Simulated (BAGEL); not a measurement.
# RI-MP2/6-31G(d) (density fitting with qzvpp-jkfit, spherical functions) run of C2H6ClSi− (SMILES C[Si-](C)Cl)

What is the energy change on altering one bond length of C2H6ClSi− at RI-MP2/6-31G* (density fitting with qzvpp-jkfit, spherical functions)? 

The calculation is run with BAGEL 1.2.2.

6 further runs of the same task are left out: 4 that didn't finish, 2 set aside as unsound or not needed.

## (1) The system as given

C2H6ClSi−: 10 atoms, total charge -1, spin state singlet. SMILES: `C[Si-](C)Cl`. The shape is that of a GFN2-xTB optimisation.

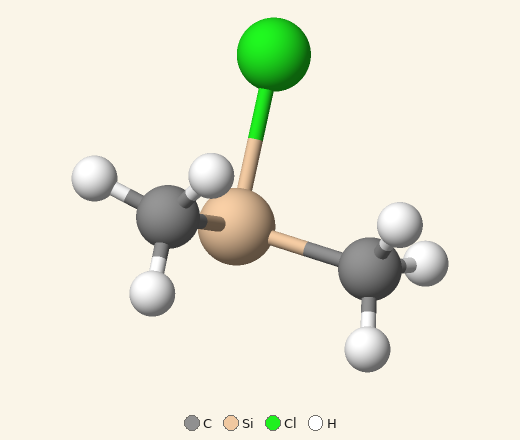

The structure, seen from a chosen angle (carbon grey, silicon light orange, chlorine green, hydrogen white).

## (2) A single-point energy at RI-MP2/6-31G(d) (density fitting with qzvpp-jkfit, spherical functions)

Input file mp2.json:

```json
{ "bagel" : [

{
  "title" : "molecule",
  "basis" : "6-31gs.json",
  "df_basis" : "qzvpp-jkfit",
  "angstrom" : true,
  "geometry" : [
    { "atom" : "C", "xyz" : [      -0.216920,       1.322580,      -0.667060 ] },
    { "atom" : "Si", "xyz" : [      -1.064150,      -0.330910,      -0.145690 ] },
    { "atom" : "C", "xyz" : [       0.268570,      -1.006470,       1.074620 ] },
    { "atom" : "Cl", "xyz" : [      -0.410490,      -1.573230,      -1.987270 ] },
    { "atom" : "H", "xyz" : [      -0.728910,       1.767590,      -1.521530 ] },
    { "atom" : "H", "xyz" : [      -0.281060,       2.043460,       0.154040 ] },
    { "atom" : "H", "xyz" : [       0.838270,       1.218820,      -0.936650 ] },
    { "atom" : "H", "xyz" : [       0.231840,      -0.440230,       2.010450 ] },
    { "atom" : "H", "xyz" : [       1.292300,      -0.952350,       0.693280 ] },
    { "atom" : "H", "xyz" : [       0.070540,      -2.049240,       1.325810 ] }
  ]
},

{
  "title" : "hf",
  "charge" : -1
},

{
  "title" : "mp2",
  "charge" : -1,
  "ncore" : 12
}

]}
```

The basis set 6-31G* is read from a file made from the Basis Set Exchange's data (not shown).

On the command line:

```sh
$ BAGEL_NUM_THREADS=1 BAGEL mp2.json > mp2.out
```

Standard output:

```text
* using 1 threads per process

  ===============================================================
  ===============================================================

  *** Geometry ***

  { "atom" : "C", "xyz" : [     -0.409919,      2.499314,     -1.260561 ] },
  { "atom" : "Si", "xyz" : [     -2.010952,     -0.625329,     -0.275314 ] },
  { "atom" : "C", "xyz" : [      0.507524,     -1.901953,      2.030737 ] },
  { "atom" : "Cl", "xyz" : [     -0.775714,     -2.972974,     -3.755396 ] },
  { "atom" : "H", "xyz" : [     -1.377440,      3.340261,     -2.875275 ] },
  { "atom" : "H", "xyz" : [     -0.531126,      3.861580,      0.291093 ] },
  { "atom" : "H", "xyz" : [      1.584101,      2.303236,     -1.770012 ] },
  { "atom" : "H", "xyz" : [      0.438114,     -0.831914,      3.799200 ] },
  { "atom" : "H", "xyz" : [      2.442093,     -1.799681,      1.310109 ] },
  { "atom" : "H", "xyz" : [      0.133301,     -3.872502,      2.505418 ] },

  Number of auxiliary basis functions:      514

  Since a DF basis is specified, we compute 2- and 3-index integrals:
    o Being stored without compression. Storage requirement is 0.024 GB

  Number of basis functions:       76
  Number of electrons      :       49

    * METHOD: MOLECULE                             0.23

  *** RHF ***

  === Nuclear Repulsion ===
   199.6135865206

      * DIIS with orbital gradients will be used.

  === RHF iteration (6-31gs.json) ===
      0       -827.51544634          0.01507260           0.06
      1       -827.64463044          0.00613804           0.06
      2       -827.66669299          0.00127454           0.06
      3       -827.66842765          0.00020711           0.06
      4       -827.66850918          0.00007802           0.05
      5       -827.66852658          0.00002378           0.05
      6       -827.66852816          0.00000799           0.06
      7       -827.66852834          0.00000232           0.06
      8       -827.66852835          0.00000059           0.05
      9       -827.66852835          0.00000020           0.05
     10       -827.66852835          0.00000006           0.05
     11       -827.66852835          0.00000002           0.05
     12       -827.66852835          0.00000001           0.05
    * SCF iteration converged.

    * Permanent dipole moment:
           (   -0.920539,    -0.567936,    -0.503355) a.u.

    * METHOD: HF                                   0.86

  *** RHF ***

  === Nuclear Repulsion ===
   199.6135865206

      * DIIS with orbital gradients will be used.

  === RHF iteration (6-31gs.json) ===
      0       -827.66852835          0.00000000           0.05
    * SCF iteration converged.

    * Permanent dipole moment:
           (   -0.920539,    -0.567936,    -0.503354) a.u.

  === DF-MP2 calculation ===

    * freezing 12 orbitals
    * 3-index integral transformation done
    * assembly done

      MP2 correlation energy:   -0.4690352910      0.03

      MP2 total energy:       -828.1375636421

    * METHOD: MP2                                  0.15

  ===============================================================
```

Wall time 1.4 s (1 thread of Arm Neoverse V2, shared host); peak memory 0.12 GiB.

## (3) The distorted shape

Input file job.json:

```json
{ "bagel" : [

{
  "title" : "molecule",
  "basis" : "6-31gs.json",
  "df_basis" : "qzvpp-jkfit",
  "angstrom" : "true",
  "geometry" : [
    { "atom" : "C", "xyz" : [      -0.187222,       1.478963,      -0.704731 ] },
    { "atom" : "Si", "xyz" : [      -1.034452,      -0.174527,      -0.183361 ] },
    { "atom" : "C", "xyz" : [       0.298268,      -0.850087,       1.036949 ] },
    { "atom" : "Cl", "xyz" : [      -0.380792,      -1.416847,      -2.024941 ] },
    { "atom" : "H", "xyz" : [      -0.699212,       1.923973,      -1.559201 ] },
    { "atom" : "H", "xyz" : [      -0.251362,       2.199843,       0.116369 ] },
    { "atom" : "H", "xyz" : [       0.867968,       1.375203,      -0.974321 ] },
    { "atom" : "H", "xyz" : [       0.261538,      -0.283847,       1.972779 ] },
    { "atom" : "H", "xyz" : [       1.321998,      -0.795967,       0.655609 ] },
    { "atom" : "H", "xyz" : [       0.070540,      -2.049240,       1.325810 ] }
  ]
},

{ "title" : "hf", "charge" : -1 },

{ "title" : "mp2", "charge" : -1, "ncore" : 12 }

]}
```

The basis set 6-31G* is read from a file made from the Basis Set Exchange's data (not shown).

On the command line:

```sh
$ BAGEL_NUM_THREADS=1 BAGEL job.json > job.out
```

Standard output:

```text
* using 1 threads per process

  ===============================================================
  ===============================================================

  *** Geometry ***

  { "atom" : "C", "xyz" : [     -0.353798,      2.794835,     -1.331749 ] },
  { "atom" : "Si", "xyz" : [     -1.954831,     -0.329808,     -0.346502 ] },
  { "atom" : "C", "xyz" : [      0.563645,     -1.606432,      1.959550 ] },
  { "atom" : "Cl", "xyz" : [     -0.719593,     -2.677453,     -3.826584 ] },
  { "atom" : "H", "xyz" : [     -1.321319,      3.635782,     -2.946463 ] },
  { "atom" : "H", "xyz" : [     -0.475005,      4.157101,      0.219906 ] },
  { "atom" : "H", "xyz" : [      1.640222,      2.598757,     -1.841200 ] },
  { "atom" : "H", "xyz" : [      0.494235,     -0.536393,      3.728012 ] },
  { "atom" : "H", "xyz" : [      2.498214,     -1.504160,      1.238921 ] },
  { "atom" : "H", "xyz" : [      0.133301,     -3.872502,      2.505418 ] },

  Number of auxiliary basis functions:      514

  Since a DF basis is specified, we compute 2- and 3-index integrals:
    o Being stored without compression. Storage requirement is 0.024 GB

  Number of basis functions:       76
  Number of electrons      :       49

    * METHOD: MOLECULE                             0.23

  *** RHF ***

  === Nuclear Repulsion ===
   198.9742754999

      * DIIS with orbital gradients will be used.

  === RHF iteration (6-31gs.json) ===
      0       -827.50566162          0.01491049           0.06
      1       -827.63149380          0.00613327           0.06
      2       -827.65355454          0.00130553           0.06
      3       -827.65530993          0.00021548           0.06
      4       -827.65539441          0.00008007           0.05
      5       -827.65541251          0.00002460           0.06
      6       -827.65541418          0.00000861           0.05
      7       -827.65541437          0.00000323           0.05
      8       -827.65541439          0.00000090           0.05
      9       -827.65541439          0.00000026           0.05
     10       -827.65541439          0.00000008           0.06
     11       -827.65541439          0.00000003           0.05
     12       -827.65541439          0.00000001           0.05
    * SCF iteration converged.

    * Permanent dipole moment:
           (   -0.929086,    -0.650746,    -0.468915) a.u.

    * METHOD: HF                                   0.87

  *** RHF ***

  === Nuclear Repulsion ===
   198.9742754999

      * DIIS with orbital gradients will be used.

  === RHF iteration (6-31gs.json) ===
      0       -827.65541439          0.00000000           0.05
    * SCF iteration converged.

    * Permanent dipole moment:
           (   -0.929086,    -0.650746,    -0.468914) a.u.

  === DF-MP2 calculation ===

    * freezing 12 orbitals
    * 3-index integral transformation done
    * assembly done

      MP2 correlation energy:   -0.4704989527      0.03

      MP2 total energy:       -828.1259133409

    * METHOD: MP2                                  0.15

  ===============================================================
```

Wall time 1.4 s (1 thread of Arm Neoverse V2, shared host); peak memory 0.12 GiB.

## (4) What came out

At RI-MP2/6-31G* (density fitting with qzvpp-jkfit, spherical functions), 12 core orbitals frozen:

```
                                                          quantity          value
                                         first shape: total energy  -828.13756 Eh
         first shape: correlation energy (12 core orbitals frozen)     -469.0 mEh
                                     distorted shape: total energy  -828.12591 Eh
     distorted shape: correlation energy (12 core orbitals frozen)     -470.5 mEh
energy change with the C3–H10 bond stretched from 1.091 to 1.254 Å       0.317 eV
```

**Reading.** With the C3–H10 bond stretched from 1.091 to 1.254 Å the energy rises by 0.32 eV (7.3 kcal/mol). The first shape isn't relaxed at this level, so the change isn't measured from a minimum.
